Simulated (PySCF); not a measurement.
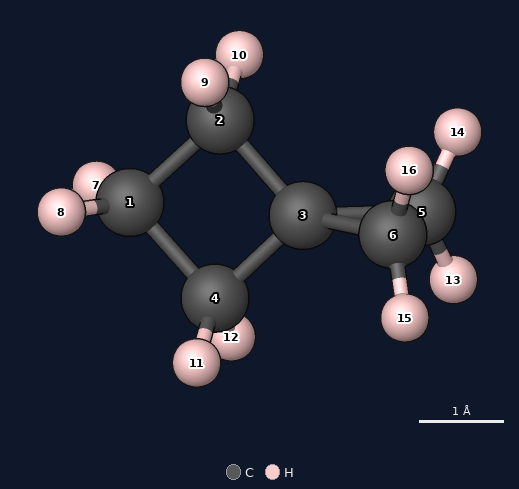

Figure 1. The structure as given in the input (ball-and-stick view, seen at a tilt; atoms are numbered from 1 in the order of the input).

## NMR shielding calculation, with input and output: C6H10

C6H10 (spirohexane), SMILES C1CC2(C1)CC2, computed with GIAO PBE0/pcSseg-1 NMR shielding, non-relativistic, gas phase (PySCF 2.14.0).

The geometry comes from this level: GFN2-xTB. Figures and captions count atoms from 1; the log counts them from 0 in places.

The input:
```
{"job": {"kind": "nmr", "xc": "PBE0", "basis": "pcSseg-1"}, "charge": 0, "multiplicity": 1}
C      1.811468    -0.219586     0.017048
C      0.662363    -0.600151     0.968638
C     -0.316297     0.039322    -0.003404
C      0.806074     0.429334    -0.951995
C     -1.670680    -0.466519    -0.375891
C     -1.524244     0.847639     0.338891
H      2.346963    -1.069982    -0.398584
H      2.532584     0.474422     0.442462
H      0.704386    -0.119096     1.945173
H      0.524146    -1.671484     1.111322
H      0.930927     1.503717    -1.083334
H      0.751410    -0.039660    -1.933912
H     -1.954619    -0.451515    -1.417913
H     -2.074196    -1.303456     0.174814
H     -1.709153     1.754138    -0.218555
H     -1.828732     0.901819     1.373829
```

The first line tells a small driver script what to run in PySCF; the rest is the geometry in Å.

Run on 1 CPU thread, shared host.

Run as:
```bash
OMP_NUM_THREADS=1 python <driver script> task.json out
```

Output:
```
coarse grid: 12720 points
cycle   1  E = -234.2017342402  dE =  8.574e-01  |g| = 3.763e-01  |ddm| = 3.517e+00
cycle   2  E = -234.1940716830  dE =  7.663e-03  |g| = 4.299e-01  |ddm| = 7.732e-01
cycle   3  E = -234.2426659205  dE = -4.859e-02  |g| = 4.116e-02  |ddm| = 4.385e-01
cycle   4  E = -234.2429120274  dE = -2.461e-04  |g| = 2.351e-02  |ddm| = 5.270e-02
cycle   5  E = -234.2430368131  dE = -1.248e-04  |g| = 3.356e-03  |ddm| = 2.102e-02
cycle   6  E = -234.2430392476  dE = -2.435e-06  |g| = 8.276e-04  |ddm| = 3.357e-03
final grid: 120968 points
cycle   7  E = -234.2814088875  dE = -3.708e-05  |g| = 8.383e-03  |ddm| = 3.223e-02
cycle   8  E = -234.2814006740  dE =  8.213e-06  |g| = 1.022e-02  |ddm| = 1.782e-02
cycle   9  E = -234.2814275849  dE = -2.691e-05  |g| = 7.905e-04  |ddm| = 9.946e-03
cycle  10  E = -234.2814277177  dE = -1.328e-07  |g| = 1.874e-04  |ddm| = 7.517e-04
cycle  11  E = -234.2814277257  dE = -8.026e-09  |g| = 3.354e-05  |ddm| = 1.851e-04
cycle  12  E = -234.2814277259  dE = -2.124e-10  |g| = 1.580e-05  |ddm| = 4.244e-05
```

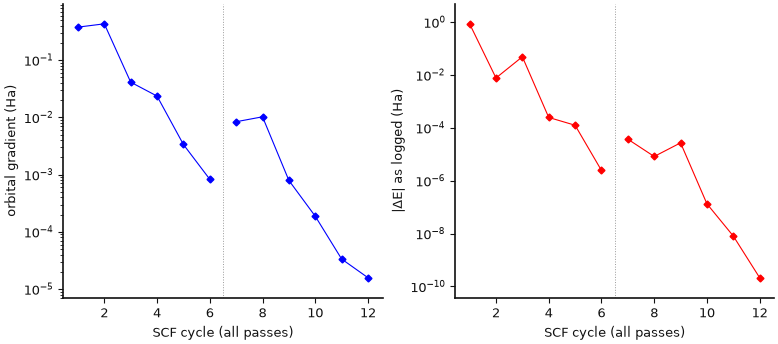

Figure 2. Convergence of the self-consistent field: orbital gradient and size of the energy change against the SCF cycle. The dotted line marks the change from a coarse to the final integration grid. The first 6 cycles use a coarse grid, the final grid takes over at cycle 7, and the field converges after 12 cycles in all.

```
converged SCF energy = -234.2814277259

GIAO shielding tensors (ppm)
atom      isotropic    diamagn.    paramagn.     s11        s22        s33       span
  0 C      172.068     251.193     -79.124    165.875    167.104    183.225     17.350
  1 C      156.143     246.458     -90.315    139.700    147.245    181.484     41.784
  2 C      169.640     250.184     -80.544    135.649    151.486    221.784     86.134
  3 C      156.118     246.468     -90.350    139.682    147.202    181.471     41.789
  4 C      169.666     251.151     -81.484    135.844    175.226    197.929     62.084
  5 C      169.785     251.159     -81.374    135.974    175.290    198.090     62.117
  6 H       29.629      29.976      -0.347     26.157     26.833     35.899      9.742
  7 H       29.634      29.960      -0.326     26.143     26.832     35.928      9.784
  8 H       29.495      30.647      -1.153     25.810     27.553     35.121      9.311
  9 H       29.510      30.643      -1.133     25.821     27.542     35.166      9.346
 10 H       29.494      30.646      -1.152     25.808     27.552     35.122      9.314
 11 H       29.509      30.647      -1.138     25.823     27.544     35.161      9.338
 12 H       31.341      31.215       0.127     26.343     27.941     39.740     13.397
 13 H       31.344      31.217       0.127     26.344     27.942     39.745     13.401
 14 H       31.350      31.214       0.135     26.345     27.948     39.756     13.411
 15 H       31.347      31.213       0.134     26.344     27.944     39.753     13.409
```

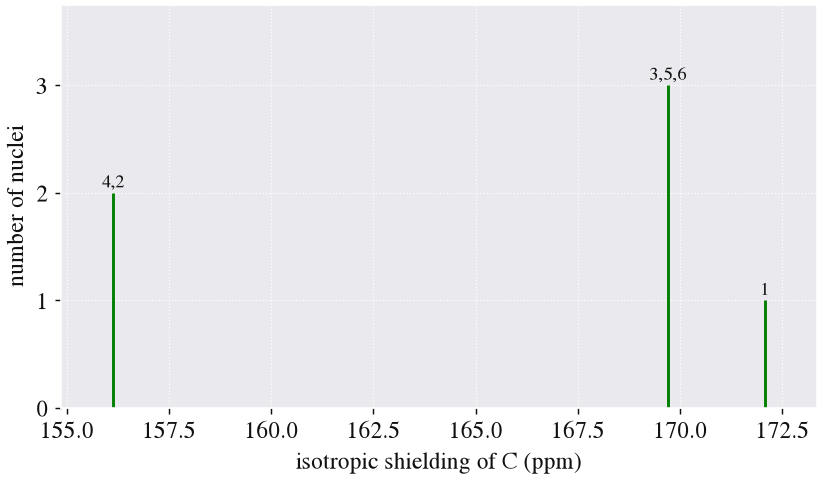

Figure 3. Isotropic shieldings of the carbon nuclei in this fixed geometry, labelled by atom number; shielding grows to the right, so chemical shift grows to the left. The least shielded is C4 (156.1 ppm), the most shielded C1 (172.1 ppm).

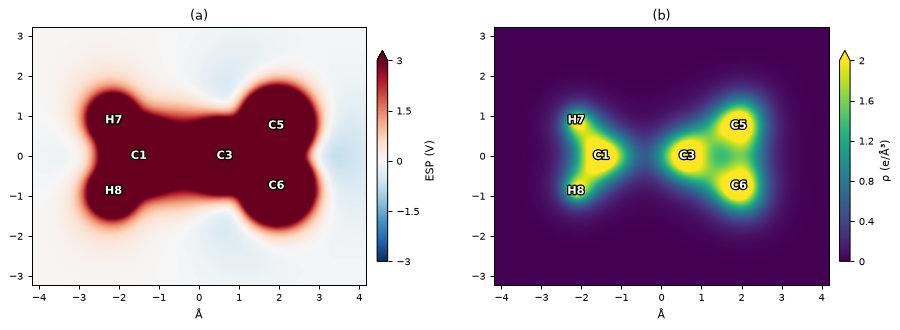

Figure 4. (a) electrostatic potential; (b) electron density on the plane of atoms C3, C5 and C6. C–H (1.09 Å): ρ at the midpoint is about 2 e/Å³.

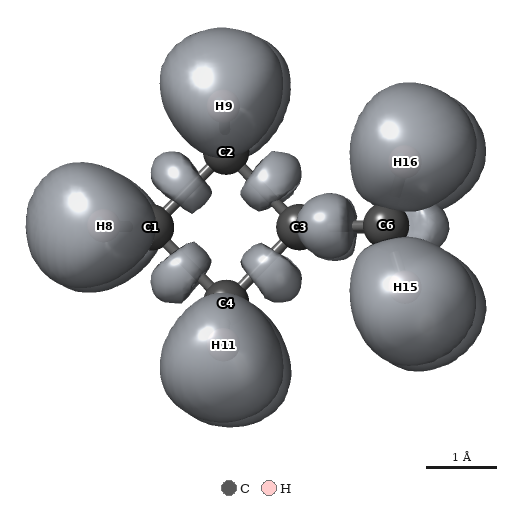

Figure 5. Isosurface of the electron localisation function at 0.75 (grey), seen face on. Core shells and regions of very low density are left out. Along the contacts the grid gives the following. C–C (1.49 Å): the ELF peaks at about 0.90 between the atoms, as expected for localised, shared-pair bonding.

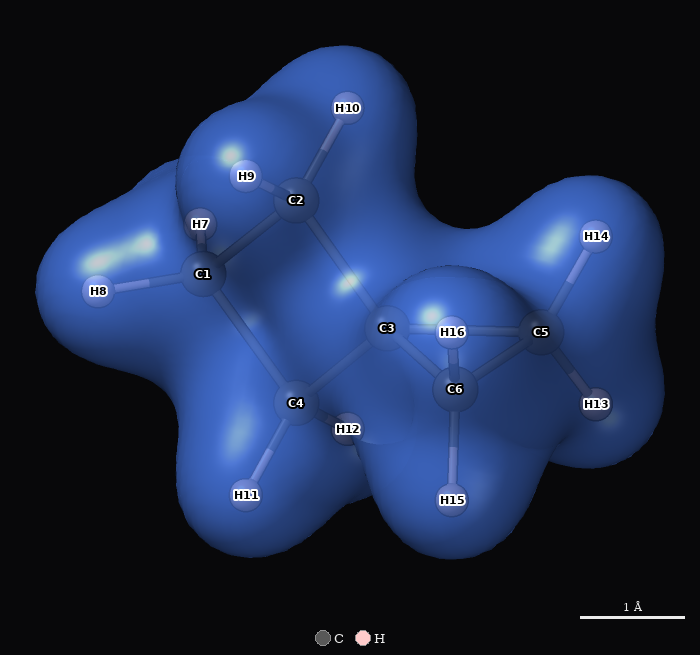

Figure 6. Isosurface of the electron density at 0.2 e/Å³ (blue), seen at a tilt. At this value the surface is in one piece. On the grid the lowest density along these lines, outside the cores, is 1.6 e/Å³ (C–C, 1.49 Å), 1.9 e/Å³ (C–H, 1.08 Å) and 1.6 e/Å³ (C–C, 1.54 Å).

Key numbers:

```json
{"quantity": "outcome", "value": "converged"}
{"quantity": "total energy", "value": "−234.281428 hartree"}
{"quantity": "HOMO", "value": "−7.56 eV"}
{"quantity": "LUMO", "value": "1.70 eV"}
{"quantity": "dipole moment", "value": "0.17 D"}
{"quantity": "isotropic shielding, C", "value": "156.1 to 172.1 ppm"}
{"quantity": "isotropic shielding, H", "value": "29.5 to 31.3 ppm"}
{"quantity": "wall time", "value": "32 s"}
{"quantity": "peak memory", "value": "0.72 GiB"}
```

Hardware: one thread of Arm Neoverse N1. The machine was shared with other jobs.
